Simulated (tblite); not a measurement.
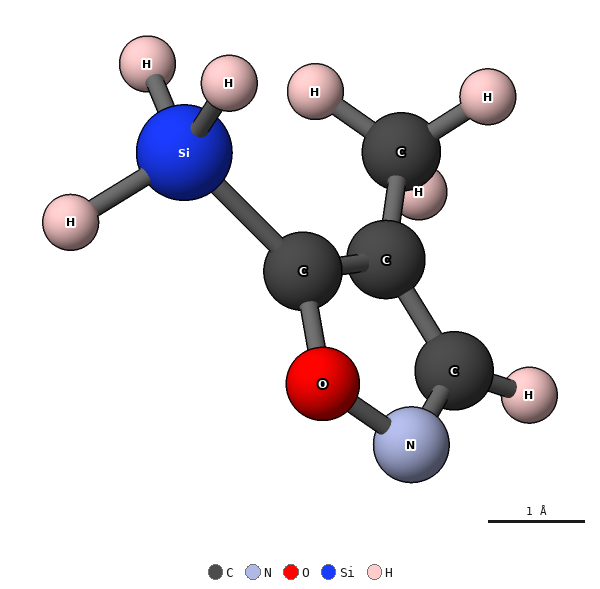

Figure 1. The starting structure (ball-and-stick view, seen at a tilt).

## Geometry relaxation of C4H7NOSi (part 1 of 3)

C4H7NOSi, SMILES Cc1cnoc1[SiH3], computed with GFN2-xTB geometry optimisation, gas phase (tblite 0.8.0).

The input
```
{"job": {"kind": "relax", "xc": "GFN2-xTB", "basis": "xTB"}, "charge": 0, "multiplicity": 1}
C     -1.127400    -1.273300     0.193800
C     -0.754300     0.142600     0.039500
C     -1.609900     1.212100     0.029300
N     -0.874900     2.337700    -0.130900
O      0.386200     2.023000    -0.185000
C      0.516300     0.702300    -0.096100
Si     2.132700    -0.201700    -0.143900
H     -1.360600    -1.473800     1.263400
H     -2.066000    -1.440600    -0.382000
H     -0.356200    -1.953600    -0.202400
H     -2.711900     1.143400     0.112400
H      2.988300     0.471400    -1.123800
H      1.985100    -1.590700    -0.539800
H      2.851900    -0.099300     1.143500
```

The first line tells a small driver script what to run in tblite; the rest is the geometry in Å.

Hardware: 1 CPU thread, shared host.

Launched with:
```bash
OMP_NUM_THREADS=1 python <driver script> task.json out
```

Output
```
step      E/eV     max force
  0    -565.93843    2.938
  1    -566.13086    0.805
  2    -566.17578    0.514
  3    -566.19599    0.351
  4    -566.20780    0.325
  5    -566.22075    0.396
  6    -566.23083    0.376
  7    -566.23783    0.200
  8    -566.24196    0.148
  9    -566.24553    0.150
 10    -566.24815    0.146
 11    -566.24975    0.084
 12    -566.25067    0.092
 13    -566.25150    0.094
 14    -566.25261    0.093
 15    -566.25401    0.113
 16    -566.25538    0.125
 17    -566.25633    0.087
 18    -566.25683    0.057
 19    -566.25714    0.053
 20    -566.25747    0.059
 21    -566.25789    0.078
 22    -566.25835    0.066
 23    -566.25877    0.047
 24    -566.25916    0.053
 25    -566.25957    0.064
 26    -566.26000    0.067
 27    -566.26034    0.040
 28    -566.26056    0.032
 29    -566.26070    0.030
 30    -566.26079    0.023
 31    -566.26087    0.017
 32    -566.26093    0.020
 33    -566.26099    0.024
 34    -566.26107    0.028
 35    -566.26115    0.024
 36    -566.26123    0.021
 37    -566.26129    0.020
 38    -566.26134    0.018
 39    -566.26137    0.013
 40    -566.26139    0.012
 41    -566.26140    0.012
 42    -566.26142    0.013
 43    -566.26143    0.009
```

Trajectory as extended XYZ (Å, eV, eV/Å), 44 frames, from step=0 to step=43
```
14
Properties=species:S:1:pos:R:3:forces:R:3 step=0 energy=-565.93843
C    -1.1274   -1.2733    0.1938   -0.7490  -0.6430  -0.0710
C    -0.7543    0.1426    0.0395    1.2750  -0.6890   0.0410
C    -1.6099    1.2121    0.0293   -0.2930   2.0080  -0.2960
N    -0.8749    2.3377   -0.1309   -2.9120   0.0710   0.3860
O     0.3862    2.0230   -0.1850    0.7240  -0.5380  -0.1270
C     0.5163    0.7023   -0.0961   -0.3360  -1.0640   0.1610
Si    2.1327   -0.2017   -0.1439    1.1270   0.3800   0.0800
H    -1.3606   -1.4738    1.2634    0.3160  -0.1190  -0.7020
H    -2.0660   -1.4406   -0.3820    0.5500  -0.0540   0.3900
H    -0.3562   -1.9536   -0.2024   -0.3660   0.2950   0.4410
H    -2.7119    1.1434    0.1124    1.1600   0.5940  -0.1320
H     2.9883    0.4714   -1.1238   -0.0560   0.0070  -0.0740
H     1.9851   -1.5907   -0.5398   -0.1620  -0.1640   0.0060
H     2.8519   -0.0993    1.1435   -0.2790  -0.0840  -0.1040
14
Properties=species:S:1:pos:R:3:forces:R:3 step=1 energy=-566.13086
C    -1.1381   -1.2825    0.1928   -0.1530  -0.1360  -0.0360
C    -0.7361    0.1328    0.0400   -0.1580  -0.0090   0.0610
C    -1.6140    1.2408    0.0250    0.2970  -0.1520  -0.1120
N    -0.9165    2.3387   -0.1254   -0.5810   0.5370   0.1200
O     0.3965    2.0153   -0.1868   -0.5580  -0.1360  -0.0240
C     0.5115    0.6871   -0.0938    0.0640  -0.5970   0.0800
Si    2.1488   -0.1963   -0.1427    0.7040   0.1360  -0.0120
H    -1.3561   -1.4755    1.2534    0.1820  -0.1920  -0.3520
H    -2.0581   -1.4414   -0.3764    0.0910  -0.1180   0.1110
H    -0.3614   -1.9494   -0.1961   -0.2490   0.0910   0.3330
H    -2.6953    1.1519    0.1105    0.5850   0.5450  -0.0900
H     2.9875    0.4715   -1.1249    0.0590   0.0960  -0.1860
H     1.9828   -1.5930   -0.5398   -0.1180  -0.0080   0.0490
H     2.8479   -0.1005    1.1420   -0.1660  -0.0560   0.0600
14
Properties=species:S:1:pos:R:3:forces:R:3 step=2 energy=-566.17578
C    -1.1426   -1.2864    0.1920   -0.0140   0.1250  -0.0320
C    -0.7360    0.1310    0.0412   -0.2280  -0.1590   0.0450
C    -1.6095    1.2427    0.0224    0.1040  -0.1730  -0.0480
N    -0.9334    2.3484   -0.1224    0.0930   0.0880   0.0580
O     0.3883    2.0117   -0.1875   -0.4480  -0.0870   0.0030
C     0.5119    0.6742   -0.0920    0.0020  -0.0230   0.0240
Si    2.1638   -0.1930   -0.1428    0.3670   0.0180  -0.0720
H    -1.3522   -1.4792    1.2455    0.0940  -0.2190  -0.1000
H    -2.0553   -1.4436   -0.3736   -0.1200  -0.1520  -0.0190
H    -0.3667   -1.9471   -0.1892   -0.0940  -0.0370   0.2130
H    -2.6823    1.1629    0.1086    0.2620   0.4380  -0.0620
H     2.9885    0.4732   -1.1283    0.1350   0.1480  -0.2520
H     1.9803   -1.5935   -0.5389   -0.0780   0.0720   0.0670
H     2.8444   -0.1017    1.1429   -0.0750  -0.0400   0.1740
14
Properties=species:S:1:pos:R:3:forces:R:3 step=3 energy=-566.19599
C    -1.1452   -1.2856    0.1910   -0.0510   0.0110  -0.0260
C    -0.7390    0.1260    0.0426   -0.0680   0.1010  -0.0150
C    -1.6064    1.2425    0.0201    0.0630  -0.1760  -0.0010
N    -0.9405    2.3531   -0.1197    0.2790  -0.1900   0.0200
O     0.3773    2.0080   -0.1879   -0.1050   0.0260   0.0070
C     0.5115    0.6684   -0.0907   -0.0660   0.0640   0.0040
Si    2.1778   -0.1911   -0.1442    0.0620   0.0490  -0.0920
H    -1.3485   -1.4852    1.2401    0.0270  -0.2080   0.0520
H    -2.0563   -1.4476   -0.3726   -0.1700  -0.1480  -0.0520
H    -0.3707   -1.9469   -0.1820    0.0040  -0.0960   0.1150
H    -2.6712    1.1765    0.1065   -0.0650   0.3430  -0.0330
H     2.9916    0.4769   -1.1350    0.1600   0.1540  -0.2540
H     1.9777   -1.5923   -0.5371   -0.0460   0.0980   0.0670
H     2.8413   -0.1031    1.1468   -0.0240  -0.0290   0.2090
14
Properties=species:S:1:pos:R:3:forces:R:3 step=4 energy=-566.20780
C    -1.1482   -1.2860    0.1899   -0.0540  -0.0190  -0.0080
C    -0.7409    0.1256    0.0429   -0.0380  -0.0720  -0.0180
C    -1.6034    1.2400    0.0188   -0.1050  -0.0420   0.0290
N    -0.9409    2.3522   -0.1177    0.2480  -0.1990  -0.0070
O     0.3702    2.0064   -0.1880    0.1770   0.0340   0.0100
C     0.5099    0.6654   -0.0899    0.0690   0.1150  -0.0260
Si    2.1868   -0.1888   -0.1467   -0.0760   0.1170  -0.0740
H    -1.3460   -1.4923    1.2378   -0.0150  -0.1690   0.0940
H    -2.0596   -1.4526   -0.3728   -0.1470  -0.1270  -0.0430
H    -0.3730   -1.9483   -0.1757    0.0400  -0.1060   0.0470
H    -2.6662    1.1905    0.1047   -0.1820   0.2680  -0.0200
H     2.9962    0.4818   -1.1432    0.1290   0.1220  -0.1960
H     1.9753   -1.5900   -0.5350   -0.0230   0.1010   0.0580
H     2.8391   -0.1044    1.1527   -0.0240  -0.0220   0.1540
14
Properties=species:S:1:pos:R:3:forces:R:3 step=5 energy=-566.22075
C    -1.1528   -1.2868    0.1886   -0.0620  -0.1740   0.0300
C    -0.7443    0.1223    0.0431    0.1210  -0.0070  -0.0430
C    -1.6029    1.2366    0.0179   -0.0850   0.0750   0.0410
N    -0.9373    2.3482   -0.1156    0.1010  -0.1320  -0.0290
O     0.3664    2.0051   -0.1879    0.3950  -0.0250   0.0200
C     0.5106    0.6639   -0.0895   -0.0080   0.0370  -0.0330
Si    2.1959   -0.1832   -0.1508   -0.1080   0.1750  -0.0320
H    -1.3433   -1.5038    1.2367   -0.0590  -0.1030   0.0840
H    -2.0660   -1.4607   -0.3737   -0.0650  -0.0900  -0.0010
H    -0.3751   -1.9521   -0.1676    0.0370  -0.0860  -0.0220
H    -2.6638    1.2121    0.1022   -0.2780   0.1760  -0.0060
H     3.0039    0.4897   -1.1564    0.0570   0.0550  -0.0800
H     1.9722   -1.5853   -0.5313    0.0030   0.1080   0.0440
H     2.8357   -0.1063    1.1621   -0.0480  -0.0110   0.0270
14
Properties=species:S:1:pos:R:3:forces:R:3 step=6 energy=-566.23083
C    -1.1576   -1.2911    0.1882   -0.0150  -0.1580   0.0470
C    -0.7450    0.1203    0.0424    0.0490  -0.1280  -0.0220
C    -1.6030    1.2344    0.0178   -0.1120   0.1630   0.0400
N    -0.9321    2.3432   -0.1144    0.0100   0.0180  -0.0390
O     0.3695    2.0032   -0.1874    0.3670  -0.0750   0.0290
C     0.5104    0.6628   -0.0897    0.0730  -0.0500  -0.0410
Si    2.2020   -0.1754   -0.1548   -0.0890   0.1770   0.0050
H    -1.3422   -1.5153    1.2372   -0.0880  -0.0410   0.0520
H    -2.0725   -1.4693   -0.3743    0.0180  -0.0560   0.0410
H    -0.3763   -1.9567   -0.1612    0.0200  -0.0720  -0.0720
H    -2.6668    1.2335    0.1000   -0.1730   0.0970  -0.0070
H     3.0112    0.4972   -1.1688   -0.0130  -0.0010   0.0270
H     1.9696   -1.5792   -0.5274    0.0250   0.1210   0.0290
H     2.8319   -0.1082    1.1703   -0.0720   0.0060  -0.0880
14
Properties=species:S:1:pos:R:3:forces:R:3 step=7 energy=-566.23783
C    -1.1609   -1.2965    0.1887    0.0180  -0.1270   0.0470
C    -0.7458    0.1165    0.0416    0.0100  -0.0280  -0.0110
C    -1.6047    1.2349    0.0185    0.0130   0.1390   0.0180
N    -0.9269    2.3403   -0.1143    0.0060   0.0800  -0.0300
O     0.3772    2.0004   -0.1864    0.1650  -0.1080   0.0310
C     0.5118    0.6611   -0.0907   -0.0350  -0.1340  -0.0230
Si    2.2051   -0.1666   -0.1577   -0.0180   0.1090   0.0180
H    -1.3431   -1.5247    1.2386   -0.0960  -0.0020   0.0180
H    -2.0771   -1.4767   -0.3741    0.0720  -0.0380   0.0670
H    -0.3768   -1.9616   -0.1578   -0.0040  -0.0590  -0.0890
H    -2.6718    1.2513    0.0982   -0.0420   0.0440  -0.0100
H     3.0165    0.5028   -1.1775   -0.0540  -0.0280   0.0920
H     1.9681   -1.5722   -0.5240    0.0390   0.1270   0.0170
H     2.8278   -0.1094    1.1746   -0.0760   0.0260  -0.1460
14
Properties=species:S:1:pos:R:3:forces:R:3 step=8 energy=-566.24196
C    -1.1621   -1.3016    0.1899    0.0430  -0.0320   0.0320
C    -0.7462    0.1146    0.0410   -0.0840  -0.0270   0.0130
C    -1.6051    1.2372    0.0193    0.0420   0.0850   0.0010
N    -0.9229    2.3398   -0.1149    0.0530   0.0890  -0.0130
O     0.3840    1.9971   -0.1853   -0.0070  -0.1000   0.0200
C     0.5115    0.6580   -0.0916   -0.0480  -0.1320  -0.0090
Si    2.2060   -0.1601   -0.1590    0.0110   0.0390   0.0090
H    -1.3455   -1.5297    1.2399   -0.0810   0.0080   0.0030
H    -2.0784   -1.4814   -0.3729    0.0750  -0.0370   0.0630
H    -0.3770   -1.9655   -0.1578   -0.0170  -0.0490  -0.0770
H    -2.6756    1.2613    0.0971    0.0840   0.0220  -0.0150
H     3.0182    0.5053   -1.1803   -0.0570  -0.0190   0.0970
H     1.9682   -1.5660   -0.5218    0.0430   0.1110   0.0050
H     2.8242   -0.1095    1.1743   -0.0580   0.0430  -0.1290
14
Properties=species:S:1:pos:R:3:forces:R:3 step=9 energy=-566.24553
C    -1.1622   -1.3063    0.1915    0.0380   0.0320   0.0140
C    -0.7483    0.1123    0.0407   -0.1190   0.0240   0.0250
C    -1.6049    1.2410    0.0200    0.0780   0.0110  -0.0160
N    -0.9182    2.3409   -0.1157    0.0880   0.0390   0.0100
O     0.3899    1.9924   -0.1839   -0.1120  -0.0770   0.0010
C     0.5104    0.6531   -0.0926   -0.0840  -0.0920   0.0080
Si    2.2064   -0.1541   -0.1599    0.0090  -0.0260  -0.0070
H    -1.3492   -1.5335    1.2413   -0.0510   0.0070  -0.0080
H    -2.0780   -1.4860   -0.3706    0.0490  -0.0420   0.0410
H    -0.3774   -1.9698   -0.1596   -0.0270  -0.0280  -0.0460
H    -2.6772    1.2697    0.0959    0.1480   0.0160  -0.0150
H     3.0185    0.5070   -1.1805   -0.0360   0.0100   0.0700
H     1.9692   -1.5587   -0.5200    0.0420   0.0670  -0.0120
H     2.8203   -0.1086    1.1713   -0.0240   0.0580  -0.0670
14
Properties=species:S:1:pos:R:3:forces:R:3 step=10 energy=-566.24815
C    -1.1618   -1.3096    0.1931    0.0120   0.0600   0.0000
C    -0.7518    0.1109    0.0409   -0.1060   0.0240   0.0300
C    -1.6034    1.2446    0.0202    0.0520  -0.0350  -0.0190
N    -0.9134    2.3422   -0.1161    0.0930  -0.0060   0.0240
O     0.3932    1.9872   -0.1829   -0.1070  -0.0440  -0.0170
C     0.5078    0.6476   -0.0932   -0.0650  -0.0380   0.0170
Si    2.2068   -0.1497   -0.1608   -0.0260  -0.0540  -0.0160
H    -1.3531   -1.5364    1.2422   -0.0190   0.0040  -0.0090
H    -2.0767   -1.4905   -0.3681    0.0100  -0.0450   0.0130
H    -0.3782   -1.9736   -0.1619   -0.0290   0.0000  -0.0130
H    -2.6757    1.2768    0.0947    0.1450   0.0170  -0.0110
H     3.0181    0.5085   -1.1795   -0.0100   0.0430   0.0320
H     1.9708   -1.5517   -0.5188    0.0380   0.0050  -0.0310
H     2.8167   -0.1067    1.1679    0.0110   0.0690   0.0020
14
Properties=species:S:1:pos:R:3:forces:R:3 step=11 energy=-566.24975
C    -1.1616   -1.3110    0.1941   -0.0210   0.0380  -0.0050
C    -0.7556    0.1100    0.0416   -0.0500   0.0130   0.0210
C    -1.6018    1.2467    0.0200    0.0340  -0.0330  -0.0130
N    -0.9092    2.3430   -0.1158    0.0560  -0.0370   0.0240
O     0.3940    1.9829   -0.1826   -0.0310  -0.0210  -0.0250
C     0.5052    0.6431   -0.0933   -0.0330  -0.0030   0.0160
Si    2.2067   -0.1476   -0.1616   -0.0480  -0.0460  -0.0110
H    -1.3559   -1.5384    1.2425    0.0010   0.0020  -0.0040
H    -2.0757   -1.4943   -0.3661   -0.0210  -0.0420  -0.0080
H    -0.3794   -1.9760   -0.1634   -0.0250   0.0250   0.0100
H    -2.6722    1.2820    0.0937    0.0750   0.0180  -0.0050
H     3.0178    0.5105   -1.1784    0.0020   0.0600   0.0120
H     1.9725   -1.5472   -0.5187    0.0340  -0.0470  -0.0460
H     2.8145   -0.1043    1.1658    0.0270   0.0720   0.0350
14
Properties=species:S:1:pos:R:3:forces:R:3 step=12 energy=-566.25067
C    -1.1621   -1.3112    0.1945   -0.0440   0.0050  -0.0050
C    -0.7584    0.1096    0.0424    0.0070  -0.0090   0.0090
C    -1.6003    1.2474    0.0196   -0.0010  -0.0160   0.0000
N    -0.9062    2.3427   -0.1151    0.0220  -0.0260   0.0130
O     0.3940    1.9801   -0.1829    0.0400  -0.0100  -0.0220
C     0.5032    0.6404   -0.0930   -0.0010   0.0020   0.0090
Si    2.2060   -0.1471   -0.1623   -0.0390  -0.0280   0.0000
H    -1.3573   -1.5395    1.2425    0.0080   0.0030   0.0020
H    -2.0756   -1.4973   -0.3652   -0.0360  -0.0340  -0.0170
H    -0.3805   -1.9767   -0.1638   -0.0170   0.0370   0.0170
H    -2.6688    1.2855    0.0930    0.0080   0.0180   0.0010
H     3.0176    0.5128   -1.1777   -0.0030   0.0590   0.0130
H     1.9740   -1.5457   -0.5195    0.0320  -0.0700  -0.0510
H     2.8138   -0.1015    1.1654    0.0250   0.0700   0.0310
14
Properties=species:S:1:pos:R:3:forces:R:3 step=13 energy=-566.25150
C    -1.1634   -1.3112    0.1948   -0.0530  -0.0250  -0.0030
C    -0.7607    0.1091    0.0432    0.0390  -0.0240  -0.0040
C    -1.5990    1.2476    0.0193   -0.0080   0.0160   0.0100
N    -0.9033    2.3422   -0.1144   -0.0130  -0.0160  -0.0020
O     0.3947    1.9775   -0.1836    0.0800  -0.0060  -0.0110
C     0.5015    0.6382   -0.0926    0.0300  -0.0040   0.0000
Si    2.2047   -0.1473   -0.1628   -0.0080  -0.0170   0.0100
H    -1.3583   -1.5404    1.2425    0.0070   0.0030   0.0080
H    -2.0762   -1.5005   -0.3648   -0.0430  -0.0220  -0.0190
H    -0.3819   -1.9766   -0.1639   -0.0080   0.0380   0.0190
H    -2.6659    1.2888    0.0924   -0.0520   0.0170   0.0060
H     3.0174    0.5159   -1.1768   -0.0170   0.0480   0.0230
H     1.9760   -1.5459   -0.5212    0.0330  -0.0730  -0.0500
H     2.8136   -0.0979    1.1656    0.0140   0.0630   0.0110
14
Properties=species:S:1:pos:R:3:forces:R:3 step=14 energy=-566.25261
C    -1.1660   -1.3118    0.1951   -0.0530  -0.0460  -0.0010
C    -0.7632    0.1081    0.0442    0.0670  -0.0280  -0.0200
C    -1.5972    1.2482    0.0191   -0.0360   0.0340   0.0240
N    -0.8993    2.3412   -0.1135   -0.0300   0.0160  -0.0220
O     0.3970    1.9739   -0.1847    0.0910  -0.0040   0.0070
C     0.4999    0.6350   -0.0921    0.0510  -0.0230  -0.0110
Si    2.2030   -0.1480   -0.1634    0.0450  -0.0150   0.0170
H    -1.3596   -1.5415    1.2428    0.0020   0.0020   0.0140
H    -2.0780   -1.5052   -0.3646   -0.0460  -0.0040  -0.0160
H    -0.3838   -1.9758   -0.1636    0.0040   0.0290   0.0180
H    -2.6630    1.2936    0.0918   -0.0910   0.0150   0.0110
H     3.0167    0.5210   -1.1749   -0.0360   0.0320   0.0370
H     1.9794   -1.5474   -0.5245    0.0350  -0.0580  -0.0410
H     2.8136   -0.0916    1.1660   -0.0030   0.0500  -0.0160
```

Run time: the GFN2-xTB geometry optimisation behind this (14 atoms in its input) needed 0.37 s of wall time on one thread of Arm Neoverse N1, with a peak memory of 0.18 GiB. The machine was shared with other jobs, which can slow a run.
